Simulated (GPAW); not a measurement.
# Property calculation of C₂H₆B

C₂H₆B, multiplicity 2, computed with optB88-vdW/szp(dzp), UKS, scalar-relativistic datasets (GPAW 26.7.0).

The geometry comes from this level: UFF from SMILES. Figures and captions count atoms from 1; the log counts them from 0 in places.

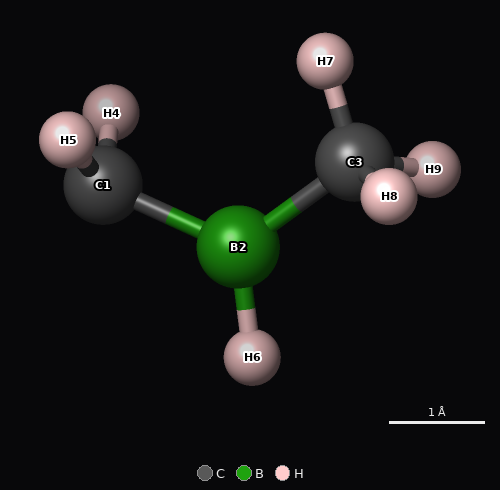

**Figure 1.** The structure (ball-and-stick view, seen at a tilt; atoms are numbered from 1 in the order of the input). Bond lengths as drawn: B–C 1.59 Å, B–H 1.18 Å and C–H 1.11 Å.

**Input (c2h6b_sp.py)**
```python
import numpy as np
from ase import Atoms
from ase.io import write
from ase.units import Debye
from gpaw import GPAW
from rdkit import Chem
from rdkit.Chem import AllChem

rd = Chem.AddHs(Chem.MolFromSmiles('[CH2]BC'))
AllChem.EmbedMolecule(rd, randomSeed=894)
AllChem.UFFOptimizeMolecule(rd)
atoms = Atoms([a.GetSymbol() for a in rd.GetAtoms()], positions=rd.GetConformer().GetPositions())
write('start.xyz', atoms)
atoms.set_cell([11.0, 11.0, 11.0])
atoms.center()
atoms.set_initial_magnetic_moments([1.0, 0.0, 0.0, 0.0, 0.0, 0.0, 0.0, 0.0, 0.0])

calc = GPAW(mode='lcao',
            basis='szp(dzp)',
            h=0.2,
            xc={'name': 'optB88-vdW', 'backend': 'libvdwxc'},
            occupations={'name': 'fermi-dirac', 'width': 0.0, 'fixmagmom': True},
            maxiter=100,
            symmetry='off',
            legacy_gpaw=True,
            txt='-')
atoms.calc = calc

energy = atoms.get_potential_energy()
print(f'Energy: {energy:.5f} eV')
dipole = atoms.get_dipole_moment() / Debye
print(f'Dipole = {np.linalg.norm(dipole):.3f} D')
print('Moments:', atoms.get_magnetic_moments().round(3))
```

Hardware: 1 thread of Intel Xeon @ 2.50GHz (Skylake/Cascade Lake), 12 GiB of memory available, shared host.

Command:
```bash
python3 -u c2h6b_sp.py | tee c2h6b_sp.out
```

**Log**
```
___ ___ ___ _ _ _
 |   |   |_  | | | |
 | | | | | . | | | |
 |__ |  _|___|_____|  26.7.0
 |___|_|

units:  Angstrom and eV
cores:  1
OpenMP: False

Versions:
  Python: 3.12.14
  ASE:    3.29.0
  Numpy:  2.5.5
  Scipy:  1.18.1
  Libxc:  7.0.0

        _gpaw.cpython-312-x86_64-linux-gnu.so

Input parameters:
  basis: szp(dzp)
  h: 0.2
  maxiter: 100
  mode: lcao
  occupations: {fixmagmom: True,
                name: fermi-dirac,
                width: 0.0}
  symmetry: off
  xc: {backend: libvdwxc,
       name: optB88-vdW}

System changes: positions, numbers, cell, pbc, initial_charges, initial_magmoms

Initialize ...

species:
  C:
    name:    Carbon
    Z:       6.0
    valence: 4
    core:    2
    charge:  0.0  # [|e|]
    file:    C.PBE.gz
    compensation charges:
      type: gauss
      rc: 0.20  # [Å]
      lmax: 2
    cutoffs:
      filter: 1.14  # [Å]
      core: 1.14  # [Å]
    projectors
    | kind |    occ | energy [eV] | rcut [Å] |
    |------|--------|-------------|----------|
    |   2s |  2.000 |     -13.751 |    0.635 |
    |   2p |  2.000 |      -5.284 |    0.635 |
    |    s |        |      13.461 |    0.635 |
    |    p |        |      21.927 |    0.635 |
    |    d |        |       0.000 |    0.635 |

    LCAO basis set for C:
      Name: szp(dzp)
      File: C.dzp.basis.gz
      Number of radial functions: 3
      Number of spherical harmonics: 9
        l=0, rc=5.5469 Bohr: 2s-sz confined orbital
        l=1, rc=6.6719 Bohr: 2p-sz confined orbital
        l=2, rc=6.6719 Bohr: d-type Gaussian polarization
      Number of RI-basis functions 0

  B:
    name:    Boron
    Z:       5.0
    valence: 3
    core:    2
    charge:  0.0  # [|e|]
    file:    B.PBE.gz
    compensation charges:
      type: gauss
      rc: 0.20  # [Å]
      lmax: 2
    cutoffs:
      filter: 1.14  # [Å]
      core: 1.38  # [Å]
    projectors
    | kind |    occ | energy [eV] | rcut [Å] |
    |------|--------|-------------|----------|
    |   2s |  2.000 |      -9.443 |    0.635 |
    |   2p |  1.000 |      -3.606 |    0.635 |
    |    s |        |      17.768 |    0.635 |
    |    p |        |      23.605 |    0.635 |
    |    d |        |       0.000 |    0.635 |

    LCAO basis set for B:
      Name: szp(dzp)
      File: B.dzp.basis.gz
      Number of radial functions: 3
      Number of spherical harmonics: 9
        l=0, rc=6.6719 Bohr: 2s-sz confined orbital
        l=1, rc=8.2188 Bohr: 2p-sz confined orbital
        l=2, rc=8.2188 Bohr: d-type Gaussian polarization
      Number of RI-basis functions 0

  H:
    name:    Hydrogen
    Z:       1.0
    valence: 1
    core:    0
    charge:  0.0  # [|e|]
    file:    H.PBE.gz
    compensation charges:
      type: gauss
      rc: 0.15  # [Å]
      lmax: 2
    cutoffs:
      filter: 0.85  # [Å]
      core: 0.53  # [Å]
    projectors
    | kind |    occ | energy [eV] | rcut [Å] |
    |------|--------|-------------|----------|
    |   1s |  1.000 |      -6.494 |    0.476 |
    |    s |        |      20.717 |    0.476 |
    |    p |        |       0.000 |    0.476 |

    LCAO basis set for H:
      Name: szp(dzp)
      File: H.dzp.basis.gz
      Number of radial functions: 2
      Number of spherical harmonics: 4
        l=0, rc=6.4219 Bohr: 1s-sz confined orbital
        l=1, rc=6.4219 Bohr: p-type Gaussian polarization
      Number of RI-basis functions 0

Reference energy: -2799.686772  # eV

Spin-polarized calculation.
Initial magnetic moment: 1.000000

Convergence criteria:
 Maximum [total energy] change in last 3 cyles: 0.0005 eV / valence electron
 Maximum integral of absolute [dens]ity change: 0.0001 electrons / valence electron
 Maximum integral of absolute [eigenst]ate change: 4e-08 eV^2 / valence electron
 Maximum number of scf [iter]ations: 100
 (Square brackets indicate name in SCF output, whereas a 'c' in
 the SCF output indicates the quantity has converged.)

Symmetries present (total): 1

  ( 1  0  0)
  ( 0  1  0)
  ( 0  0  1)

1 k-point (Gamma)
1 k-point in the irreducible part of the Brillouin zone
       k-points in crystal coordinates                weights
   0:     0.00000000    0.00000000    0.00000000          1/1

Wave functions: LCAO
  Diagonalizer: Serial LAPACK
  Atomic Correction: dense with blas
  Data-type: float

Occupation numbers: Fixed magnetic moment: 1.000
# Zero width

Eigensolver
   LCAO using direct dense diagonalizer

Densities:
  Coarse grid: 56*56*56 grid
  Fine grid: 112*112*112 grid
  Total Charge: 0.000000

Density mixing:
  Method: fullspin
  Backend: msr1
  Linear mixing parameter: 0.05
  old densities: 10
  Width of damping distribution: 1.1
  Damping of long wavelength oscillations: 1  # (no daming)

Hamiltonian:
  XC and Coulomb potentials evaluated on a 112*112*112 grid
  Using the optB88 Exchange-Correlation functional
  Interpolation: tri-quintic (5. degree polynomial)
  Poisson solver: FastPoissonSolver using
    Stencil: 6*3+1=19 point O(h^6) finite-difference Laplacian
    FFT axes: []
    FST axes: [np.int64(0), np.int64(1), np.int64(2)]

XC parameters: optB88 with libvdwxc
  Mode: serial
  Semilocal: GGA_X_OPTB88_VDW+LDA_C_PW with 2 nearest neighbor stencil
  Corresponding non-local functional: vdW-DF
  Local blocksize: 112 x 112 x 112
  PAW datasets: PBE

Memory estimate:
  Process memory now: 306.18 MiB
  Calculator: 118.68 MiB
    Density: 74.40 MiB
      Arrays: 45.54 MiB
      Localized functions: 3.47 MiB
      Mixer: 25.39 MiB
    Hamiltonian: 34.11 MiB
      Arrays: 33.84 MiB
      XC: 0.00 MiB
      Poisson: 0.00 MiB
      vbar: 0.27 MiB
    Wavefunctions: 10.16 MiB
      C [qnM]: 0.01 MiB
      S, T [2 x qmm]: 0.04 MiB
      P [aqMi]: 0.00 MiB
      BasisFunctions: 10.11 MiB
      Eigensolver: 0.00 MiB

Total number of cores used: 1

Number of atoms: 9
Number of atomic orbitals: 51
Number of bands in calculation: 15
Number of valence electrons: 17
Bands to converge: occupied

... initialized

Initializing position-dependent things.

Density initialized from atomic densities
        .--------------------------.
       /|                          |
      / |                          |
     /  |                          |
    /   |                          |
   /    |                          |
  /     |                          |
 *      |                          |
 |      |                          |
 |      |                          |
 |      |    H     B  H            |
 |      |      H                   |
 |      |     H       H            |
 |      |                          |
 |      .--------------------------.
 |     /                          /
 |    /                          /
 |   /                          /
 |  /                          /
 | /                          /
 |/                          /
 *--------------------------*

Atomic positions and initial magnetic moments

Positions:
   0 C      7.083641    5.393039    5.571984    ( 0.0000,  0.0000,  1.0000)
   1 B      5.601173    5.940907    5.425535    ( 0.0000,  0.0000,  0.0000)
   2 C      4.363631    4.945098    5.421586    ( 0.0000,  0.0000,  0.0000)
   3 H      7.312268    4.705125    4.731964    ( 0.0000,  0.0000,  0.0000)
   4 H      7.188401    4.851914    6.534969    ( 0.0000,  0.0000,  0.0000)
   5 H      5.417397    7.102725    5.318322    ( 0.0000,  0.0000,  0.0000)
   6 H      4.712870    3.897275    5.530884    ( 0.0000,  0.0000,  0.0000)
   7 H      3.687732    5.195303    6.264956    ( 0.0000,  0.0000,  0.0000)
   8 H      3.811389    5.048768    4.465031    ( 0.0000,  0.0000,  0.0000)

Unit cell:
           periodic     x           y           z      points  spacing
  1. axis:    no    11.000000    0.000000    0.000000    56     0.1964
  2. axis:    no     0.000000   11.000000    0.000000    56     0.1964
  3. axis:    no     0.000000    0.000000   11.000000    56     0.1964

  Lengths:  11.000000  11.000000  11.000000
  Angles:   90.000000  90.000000  90.000000

Effective grid spacing dv^(1/3) = 0.1964

iter:   1 00:00:09   -47.196355        c          +0.9982
iter:   2 00:00:15   -47.105138        c -0.77    +0.9983
iter:   3 00:00:20   -47.028075        c -0.80    +0.9996
iter:   4 00:00:27   -47.058561        c -1.51    +1.0000
iter:   5 00:00:32   -47.059665        c -2.13    +1.0000
iter:   6 00:00:37   -47.059701c       c -2.63    +1.0000
iter:   7 00:00:42   -47.059713c       c -3.19    +1.0000
iter:   8 00:00:47   -47.059711c       c -3.66    +1.0000
iter:   9 00:00:53   -47.059712c       c -4.11c   +1.0000

Converged after 9 iterations.

Dipole moment: (-0.092931, -0.194314, 0.009402) |e|*Ang

Total magnetic moment: (0.000000, 0.000000, 0.999998)
Local magnetic moments:
   0 C  ( 0.000000,  0.000000,  0.333394)
   1 B  ( 0.000000,  0.000000, -0.005843)
   2 C  ( 0.000000,  0.000000,  0.021652)
   3 H  ( 0.000000,  0.000000, -0.002768)
   4 H  ( 0.000000,  0.000000, -0.002783)
   5 H  ( 0.000000,  0.000000,  0.007294)
   6 H  ( 0.000000,  0.000000, -0.000359)
   7 H  ( 0.000000,  0.000000,  0.000634)
   8 H  ( 0.000000,  0.000000,  0.000634)

Energy contributions relative to reference atoms: (reference = -2799.686772)

Kinetic:         -1.470624
Potential:       -6.882598
External:        +0.000000
XC:             -38.916093
Entropy (-ST):   +0.000000
Local:           +0.209602
SIC:             +0.000000
--------------------------
Free energy:    -47.059712
Extrapolated:   -47.059712

Non-local optB88 correlation energy: 3.707138
Semilocal GGA_X_OPTB88_VDW+LDA_C_PW energy: -176.059128
(Not including atomic contributions)
Spin contamination: 0.041098 electrons
                   Up                     Down
 Band  Eigenvalues  Occupancy  Eigenvalues  Occupancy
    0    -19.18734    1.00000    -19.00795    1.00000
    1    -17.99971    1.00000    -17.34971    1.00000
    2    -12.97332    1.00000    -12.86158    1.00000
    3    -11.73401    1.00000    -11.63755    1.00000
    4    -11.50939    1.00000    -11.43172    1.00000
    5    -11.24697    1.00000    -11.01333    1.00000
    6    -10.16317    1.00000     -9.93976    1.00000
    7     -9.39606    1.00000     -9.17962    1.00000
    8     -6.91382    1.00000     -4.18206    0.00000
    9     -3.52569    0.00000     -3.55326    0.00000
   10      3.13551    0.00000      3.28216    0.00000
   11      3.33018    0.00000      3.53511    0.00000
   12      3.59699    0.00000      3.88417    0.00000
   13      3.86881    0.00000      4.00230    0.00000
   14      4.81363    0.00000      5.13922    0.00000

Fermi levels: -3.53948, -5.54794

Energy: -47.05971 eV
Dipole = 1.036 D
Moments: [ 0.333 -0.006  0.022 -0.003 -0.003  0.007 -0.     0.001  0.001]
```

**Summary**

```tsv
quantity	value
outcome	converged
energy relative to the program's reference atoms	−47.0597 eV
basis functions	51
dipole moment	1.04 D
wall time	54 s
peak memory	0.97 GiB
```
